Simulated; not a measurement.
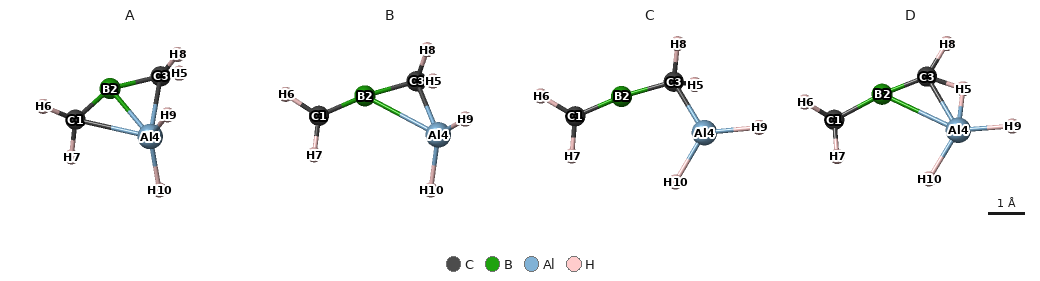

4 geometries from one relaxation of C₂H₆AlB, in shuffled order. The picture is a ball-and-stick view, seen from a free direction.



Level of theory: RKS PBE-D4/def2-SVP. (force threshold 0.03 eV/Å; at most 250 steps)

### Order the frames from highest to lowest energy.

D, C, B, A. They are steps 0, 7, 17, 26, at +4.806 eV, +0.725 eV, +0.439 eV relative to the last. Over 25 accepted moves (26 points after the start) the energy falls by 4.806 eV. The largest force component goes from 7 to 0.03 eV/Å. The line search rejected the trial step at point 12 of the run, counted from 0. H9 moves most after the best rigid fit: 2.07 Å. By element the largest moves are H 2.07 Å, C 0.95 Å, Al 0.81 Å, B 0.31 Å. Some distances before and after: Al4–H5 1.405 → 3.098 Å, C1–Al4 3.710 → 2.232 Å, B2–Al4 2.591 → 2.182 Å, C3–Al4 1.918 → 2.233 Å. Bonds break, among them: Al4–H5 (1.40 → 3.10 Å). Bond angles that change, for instance: Al4–C3–H5 45.9° → 133.5°, H5–C3–H8 78.2° → 112.9°, B2–C3–Al4 102.9° → 68.9°. Cost: 44 s on 2 threads of Arm Neoverse V1, on a shared host.
